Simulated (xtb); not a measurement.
Geometry relaxation, with input and output: BSiH2OF (part 1 of 3)

System: BSiH2OF.
Method: GFN2-xTB, ALPB solvent ethylacetate (xtb 6.7.1).

The geometry comes from this level: GFN2-xTB.

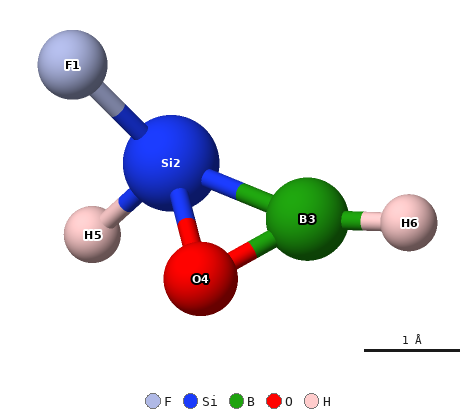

Fig. 1: The starting structure (ball-and-stick view, seen at a tilt; atoms are numbered from 1 in the order of the input).

## The input (input.xyz)
```
6
BFH2OSi
F     -1.718310    -0.565580    -0.857930
Si    -0.431840     0.373820    -0.571550
B      0.478620     0.097840     1.047610
O      0.791040    -0.771180     0.116920
H      0.101690     0.619470    -1.890690
H      0.778810     0.245630     2.155630
```

Hardware: 1 thread of Intel Xeon @ 2.90GHz (Ice Lake), 64 GiB of memory available, shared host.

Launch command:
```bash
xtb input.xyz -o tight --alpb ethylacetate --gfn2 > run.log 2> xtb.err
```

## The program's output
```
* xtb version 6.7.1
   ID    Z sym.   atoms
    1    9 F      1
    2   14 Si     2
    3    5 B      3
    4    8 O      4
    5    1 H      5, 6

           -------------------------------------------------
          |                Calculation Setup                |
           -------------------------------------------------

          program call               : xtb input.xyz -o tight --alpb ethylacetate --gfn2
          coordinate file            : input.xyz
          omp threads                :                     1

           -------------------------------------------------
          |                 G F N 2 - x T B                 |
           -------------------------------------------------

      * Hamiltonian:
        H0-scaling (s, p, d)           1.850000    2.230000    2.230000
        zeta-weighting                 0.500000
      * Dispersion:
        s8                             2.700000
        a1                             0.520000
        a2                             5.000000
        s9                             5.000000
      * Repulsion:
        kExp                           1.500000    1.000000
        rExp                           1.000000
      * Coulomb:
        alpha                          2.000000
        third order                    shell-resolved
        anisotropic                    true
        a3                             3.000000
        a5                             4.000000
        cn-shift                       1.200000
        cn-exp                         4.000000
        max-rad                        5.000000

      * Solvation model:               ALPB
        Solvent                        ethylacetate
        Parameter file                 internal GFN2-xTB/ALPB
        Dielectric constant                6.0200E+00
        Reference state                gsolv [1 M gas/solution]
        Free energy shift                  2.4188E-03 Eh       1.5178E+00 kcal/mol
        Temperature                        2.9815E+02 K
        Density                            8.8300E-01 kg/L
        Solvent mass                       7.2106E+01 g/mol
        Interaction kernel             P16
        Born radius scaling (c1)           1.6473E+00
        Born radii integrator          GBOBC
        Born offset                        0.0000E+00 a0       0.0000E+00 AA
        H-bond correction              true
        Ion screening                  false
        Surface tension                    1.0000E-05 Eh       1.5569E+01 dyn/cm
        Grid points                               230 per atom

          ...................................................
          :                      SETUP                      :
          :.................................................:
          :  # basis functions                  24          :
          :  # atomic orbitals                  23          :
          :  # shells                           11          :
          :  # electrons                        22          :
          :  max. iterations                   250          :
          :  Hamiltonian                  GFN2-xTB          :
          :  restarted?                      false          :
          :  GBSA solvation                   true          :
          :  PC potential                    false          :
          :  electronic temp.          300.0000000     K    :
          :  accuracy                    1.0000000          :
          :  -> integral cutoff          0.2500000E+02      :
          :  -> integral neglect         0.1000000E-07      :
          :  -> SCF convergence          0.1000000E-05 Eh   :
          :  -> wf. convergence          0.1000000E-03 e    :
          :  Broyden damping             0.4000000          :
          :  net charge                          0          :
          :  unpaired electrons                  0          :
          ...................................................

 iter      E             dE          RMSdq      gap      omega  full diag
   1    -12.8139561 -0.128140E+02  0.128E+01    3.66       0.0  T
   2    -12.9114104 -0.974543E-01  0.768E+00    2.93       1.0  T
   3    -12.8884357  0.229746E-01  0.388E+00    3.67       1.0  T
   4    -12.9267244 -0.382887E-01  0.200E+00    3.37       1.0  T
   5    -12.9363544 -0.962998E-02  0.102E+00    3.55       1.0  T
   6    -12.9350546  0.129979E-02  0.622E-01    3.57       1.0  T
   7    -12.9365743 -0.151972E-02  0.191E-01    3.52       1.0  T
   8    -12.9365995 -0.251800E-04  0.981E-02    3.53       1.0  T
   9    -12.9366097 -0.102193E-04  0.428E-02    3.53       1.0  T
  10    -12.9366163 -0.654839E-05  0.133E-02    3.53       3.1  T
  11    -12.9366164 -0.152749E-06  0.655E-03    3.53       6.2  T
  12    -12.9366166 -0.118033E-06  0.104E-03    3.53      39.3  T
  13    -12.9366166 -0.110182E-08  0.603E-04    3.53      67.7  T
  14    -12.9366166 -0.119245E-08  0.594E-05    3.53     687.6  T

   *** convergence criteria satisfied after 14 iterations ***

         #    Occupation            Energy/Eh            Energy/eV
      -------------------------------------------------------------
         1        2.0000           -0.8568611             -23.3164
       ...           ...                  ...                  ...
         5        2.0000           -0.5243848             -14.2692
         6        2.0000           -0.5190283             -14.1235
         7        2.0000           -0.5148330             -14.0093
         8        2.0000           -0.4951800             -13.4745
         9        2.0000           -0.4843579             -13.1800
        10        2.0000           -0.4636566             -12.6167
        11        2.0000           -0.3763927             -10.2422 (HOMO)
        12                         -0.2467104              -6.7133 (LUMO)
        13                         -0.2211312              -6.0173
        14                         -0.1576059              -4.2887
        15                         -0.1198235              -3.2606
        16                         -0.0715127              -1.9460
       ...                                ...                  ...
        23                          1.0791827              29.3661
      -------------------------------------------------------------
                  HL-Gap            0.1296823 Eh            3.5288 eV
             Fermi-level           -0.3115516 Eh           -8.4777 eV

 SCC (total)                   0 d,  0 h,  0 min,  0.003 sec
 SCC setup                      ...        0 min,  0.000 sec (  4.195%)
 Dispersion                     ...        0 min,  0.000 sec (  0.641%)
 classical contributions        ...        0 min,  0.000 sec (  0.164%)
 integral evaluation            ...        0 min,  0.000 sec ( 14.724%)
 iterations                     ...        0 min,  0.002 sec ( 55.548%)
 molecular gradient             ...        0 min,  0.001 sec ( 23.210%)
 printout                       ...        0 min,  0.000 sec (  1.302%)

         :::::::::::::::::::::::::::::::::::::::::::::::::::::
         ::                     SUMMARY                     ::
         :::::::::::::::::::::::::::::::::::::::::::::::::::::
         :: total energy             -12.863665160959 Eh    ::
         :: total w/o Gsasa/hb       -12.861895595202 Eh    ::
         :: gradient norm              0.007111149312 Eh/a0 ::
         :: HOMO-LUMO gap              3.528834258991 eV    ::
         ::.................................................::
         :: SCC energy               -12.936616332259 Eh    ::
         :: -> isotropic ES            0.073542516368 Eh    ::
         :: -> anisotropic ES         -0.006644758415 Eh    ::
         :: -> anisotropic XC         -0.005654849713 Eh    ::
         :: -> dispersion             -0.002468498983 Eh    ::
         :: -> Gsolv                  -0.005011388010 Eh    ::
         ::    -> Gelec               -0.003241822252 Eh    ::
         ::    -> Gsasa               -0.004134763758 Eh    ::
         ::    -> Ghb                 -0.000053598707 Eh    ::
         ::    -> Gshift               0.002418796707 Eh    ::
         :: repulsion energy           0.072951171299 Eh    ::
         :: add. restraining           0.000000000000 Eh    ::
         :: total charge               0.000000000000 e     ::
         :::::::::::::::::::::::::::::::::::::::::::::::::::::

      -----------------------------------------------------------
     |                   =====================                   |
     |                        A N C O P T                        |
     |                   =====================                   |
     |               Approximate Normal Coordinate               |
     |                Rational Function Optimizer                |
      -----------------------------------------------------------
      -----------------------------------------------------------
     |                   =====================                   |
     |                        A N C O P T                        |
     |                   =====================                   |
     |               Approximate Normal Coordinate               |
     |                Rational Function Optimizer                |
      -----------------------------------------------------------

          ...................................................
          :                      SETUP                      :
          :.................................................:
          :   optimization level             tight          :
          :   max. optcycles                   200          :
          :   ANC micro-cycles                  20          :
          :   degrees of freedom                12          :
          :.................................................:
          :   RF solver                   davidson          :
          :   write xtbopt.log                true          :
          :   linear?                        false          :
          :   energy convergence         0.1000000E-05 Eh   :
          :   grad. convergence          0.8000000E-03 Eh/α :
          :   maxmium RF displ.          1.0000000          :
          :   Hlow (freq-cutoff)         0.1000000E-01      :
          :   Hmax (freq-cutoff)         5.0000000          :
          :   S6 in model hess.         20.0000000          :
          ...................................................

generating ANC from exact Hessian ...
Using Lindh-Hessian (1995)
 Shifting diagonal of input Hessian by    2.2477424235333564E-003
 Lowest  eigenvalues of input Hessian
    0.000000    0.000000    0.000000    0.000000    0.000000    0.000000
    0.010000    0.036104    0.060654    0.065785    0.102555    0.138419
    0.276826    0.528678    0.877040    0.962910    1.570326    1.777255
 Highest eigenvalues
    0.276826    0.528678    0.877040    0.962910    1.570326    1.777255

........................................................................
.............................. CYCLE    1 ..............................
........................................................................

 iter      E             dE          RMSdq      gap      omega  full diag
   1    -12.9366166 -0.129366E+02  0.315E-05    3.53       0.0  T
   2    -12.9366166 -0.692779E-12  0.251E-05    3.53    1626.0  T
   3    -12.9366166 -0.378364E-12  0.169E-05    3.53    2413.0  T
     SCC iter.                  ...        0 min,  0.001 sec
     gradient                   ...        0 min,  0.001 sec
 * total energy  :   -12.8636652 Eh     change       -0.1065814E-10 Eh
   gradient norm :     0.0071107 Eh/α   predicted     0.0000000E+00 (-100.00%)
   displ. norm   :     0.0195575 α      lambda       -0.5535837E-04
   maximum displ.:     0.0112422 α      in ANC's #4, #2, #5, ...

........................................................................
.............................. CYCLE    2 ..............................
........................................................................

 iter      E             dE          RMSdq      gap      omega  full diag
   1    -12.9360277 -0.129360E+02  0.842E-02    3.53       0.0  T
   2    -12.9360283 -0.555088E-06  0.531E-02    3.53       1.0  T
   3    -12.9360268  0.146378E-05  0.230E-02    3.53       1.8  T
   4    -12.9360284 -0.161002E-05  0.102E-02    3.53       4.0  T
   5    -12.9360286 -0.190536E-06  0.484E-03    3.53       8.4  T
   6    -12.9360286 -0.151320E-07  0.172E-03    3.53      23.7  T
   7    -12.9360286 -0.820332E-09  0.395E-04    3.53     103.4  T
   8    -12.9360286 -0.215502E-09  0.149E-04    3.53     273.6  T
     SCC iter.                  ...        0 min,  0.001 sec
     gradient                   ...        0 min,  0.001 sec
 * total energy  :   -12.8637053 Eh     change       -0.4014227E-04 Eh
   gradient norm :     0.0039255 Eh/α   predicted    -0.2769144E-04 ( -31.02%)
   displ. norm   :     0.0185306 α      lambda       -0.3742323E-04
   maximum displ.:     0.0123727 α      in ANC's #5, #4, #1, ...

........................................................................
.............................. CYCLE    3 ..............................
........................................................................

 iter      E             dE          RMSdq      gap      omega  full diag
   1    -12.9353813 -0.129354E+02  0.847E-02    3.53       0.0  T
   2    -12.9353822 -0.848034E-06  0.515E-02    3.53       1.0  T
   3    -12.9353807  0.141116E-05  0.260E-02    3.53       1.6  T
   4    -12.9353824 -0.162597E-05  0.121E-02    3.53       3.4  T
   5    -12.9353827 -0.300438E-06  0.488E-03    3.53       8.4  T
   6    -12.9353827 -0.222731E-07  0.201E-03    3.53      20.3  T
   7    -12.9353827 -0.156748E-08  0.552E-04    3.53      74.0  T
   8    -12.9353827 -0.295991E-09  0.168E-04    3.53     242.7  T
     SCC iter.                  ...        0 min,  0.001 sec
     gradient                   ...        0 min,  0.001 sec
 * total energy  :   -12.8637264 Eh     change       -0.2106387E-04 Eh
   gradient norm :     0.0019884 Eh/α   predicted    -0.1871769E-04 ( -11.14%)
   displ. norm   :     0.0271231 α      lambda       -0.9178162E-05
   maximum displ.:     0.0240483 α      in ANC's #1, #2, #5, ...

........................................................................
.............................. CYCLE    4 ..............................
........................................................................

 iter      E             dE          RMSdq      gap      omega  full diag
   1    -12.9351983 -0.129352E+02  0.117E-01    3.54       0.0  T
   2    -12.9351986 -0.299230E-06  0.734E-02    3.54       1.0  T
   3    -12.9351973  0.125298E-05  0.200E-02    3.54       2.0  T
   4    -12.9351986 -0.125304E-05  0.957E-03    3.54       4.3  T
   5    -12.9351988 -0.197496E-06  0.375E-03    3.54      10.9  T
   6    -12.9351988 -0.141439E-07  0.158E-03    3.54      25.9  T
   7    -12.9351988 -0.320071E-08  0.291E-04    3.54     140.2  T
   8    -12.9351988 -0.450218E-10  0.962E-05    3.54     424.4  T
     SCC iter.                  ...        0 min,  0.001 sec
     gradient                   ...        0 min,  0.001 sec
 * total energy  :   -12.8637302 Eh     change       -0.3785292E-05 Eh
   gradient norm :     0.0017109 Eh/α   predicted    -0.4591820E-05 (  21.31%)
   displ. norm   :     0.0112990 α      lambda       -0.6350962E-05
   maximum displ.:     0.0075402 α      in ANC's #4, #1, #3, ...

........................................................................
.............................. CYCLE    5 ..............................
........................................................................

 iter      E             dE          RMSdq      gap      omega  full diag
   1    -12.9353617 -0.129354E+02  0.558E-02    3.54       0.0  T
   2    -12.9353618 -0.877906E-07  0.360E-02    3.54       1.1  T
   3    -12.9353609  0.910637E-06  0.131E-02    3.54       3.1  T
   4    -12.9353619 -0.100497E-05  0.411E-03    3.54       9.9  T
   5    -12.9353619 -0.249840E-07  0.169E-03    3.54      24.1  T
   6    -12.9353619 -0.756659E-09  0.629E-04    3.54      64.9  T
   7    -12.9353619 -0.178495E-09  0.228E-04    3.54     179.1  T
     SCC iter.                  ...        0 min,  0.001 sec
     gradient                   ...        0 min,  0.001 sec
 * total energy  :   -12.8637353 Eh     change       -0.5134461E-05 Eh
   gradient norm :     0.0010297 Eh/α   predicted    -0.3177005E-05 ( -38.12%)
   displ. norm   :     0.0076797 α      lambda       -0.1869974E-05
   maximum displ.:     0.0051737 α      in ANC's #1, #4, #2, ...

........................................................................
.............................. CYCLE    6 ..............................
........................................................................
```

Time and hardware: the xtb run behind this (6 atoms in its input) took 0.05 s of wall time on one thread of Intel Xeon Platinum 8375C (Ice Lake). The machine was shared with other jobs.
